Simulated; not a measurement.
Ligand exchange: C3H10Ge + C4H8Cl2 → C2H7ClGe + C5H11Cl

Species: C3H10Ge `C[CH2][GeH2][CH3]`, singlet; C4H8Cl2 (1,4-dichlorobutane) `ClCCCCCl`, singlet; C2H7ClGe `C[CH2][GeH2][Cl]`, singlet; C5H11Cl (1-chloropentane) `CCCCCCl`, singlet. The partners trade CH3 for Cl: Ge–CH3 and C–Cl bonds give way to Ge–Cl and C–CH3.

Shapes, held fixed at every level: PBE0-D4/def2-TZVP. Flexible molecules stand in one conformer, not always the lowest. Programs: an electronic-structure code. Electronic energies: no zero-point or thermal term.

| level | kind | ΔE (kJ/mol) | less CCSD(T)/def2-TZVPP |
| --- | --- | --- | --- |
| HF/def2-TZVPP | Hartree–Fock | -124.9 | -19.0 |
| B3LYP-D4/def2-TZVPP | global hybrid | -108.7 | -2.8 |
| PBE0-D4/def2-TZVPP | global hybrid | -108.6 | -2.7 |
| r2SCAN0-D4/def2-TZVPP | global hybrid | -112.1 | -6.2 |
| B2PLYP/def2-TZVPP | double hybrid | -109.5 | -3.6 |
| MP2/def2-TZVPP | perturbation theory | -107.2 | -1.3 |
| CCSD(T)/def2-SVP | coupled cluster or CI | -118.4 | -12.5 |
| CCSD(T)/def2-TZVPP | coupled cluster or CI | -105.9 | 0.0 |

The highest level, CCSD(T)/def2-TZVPP, gives ΔE = -105.9 kJ/mol; the levels span -124.9 to -105.9. The column of differences is taken from that level and isn't an error. No measured value is set beside it here. Relativity is left out for Ge unless named. Correlated rows may include outer-core shells of Ge, which these sets cover unevenly.

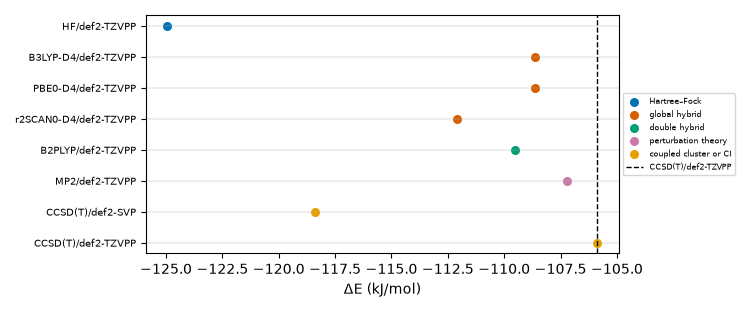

The values of the table, level by level.

Time and hardware: 27 timed runs behind this (inputs of 11 to 17 atoms) took 1.7 s to 2.5 min of wall time each (median 4.4 s), on 2 to 4 threads of AMD EPYC 7R13 (where recorded), plus one NVIDIA H100 GPU for 13 of the runs. Some hosts and some GPUs were shared, and the program was a development build.
